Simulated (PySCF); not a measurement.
# Single-point calculation, with input and output: SnO (charge +1)

The run: single-point calculation of SnO, charge +1, multiplicity 2. Method and program: UHF/crenbl, mp2 (PySCF 2.14.0).

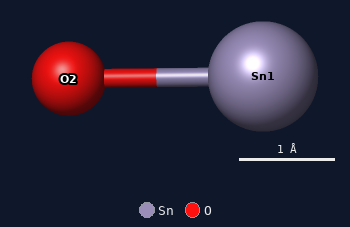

The input geometry (ball-and-stick view, seen on its broad side; atoms are numbered from 1 in the order of the input). Sticks mark near contacts. Bond lengths as drawn: O–Sn 2.05 Å.

## The input
```python
from pyscf import gto, scf, mp

mol = gto.M(
    atom='Sn 0 0 0; O 0 0 2.05',
    basis='crenbl',
    ecp={'Sn': 'crenbl', 'O': 'crenbl'},
    charge=1,
    spin=1,
    symmetry=True,
    verbose=3,
)
mf = scf.UHF(mol)
mf = mf.sfx2c1e()
mf.kernel()
mp.MP2(mf).kernel()
mf.dip_moment()
print('orbital energies (hartree):', [e[max(0, n-3):n+3].round(4) for e, n in zip(mf.mo_energy, mol.nelec)])
```

Run on 1 CPU thread, shared host.

Command:
```bash
python input.py
```

## Output
```
NotImplementedError
```

## What the run reported

- outcome: refused by the program

Some settings of this run were drawn to be unusual or wrong. The program refused the input.

A run of the PySCF calculation behind this (2 atoms in its input) lasted 0.48 s of wall time on one thread (processor not recorded).
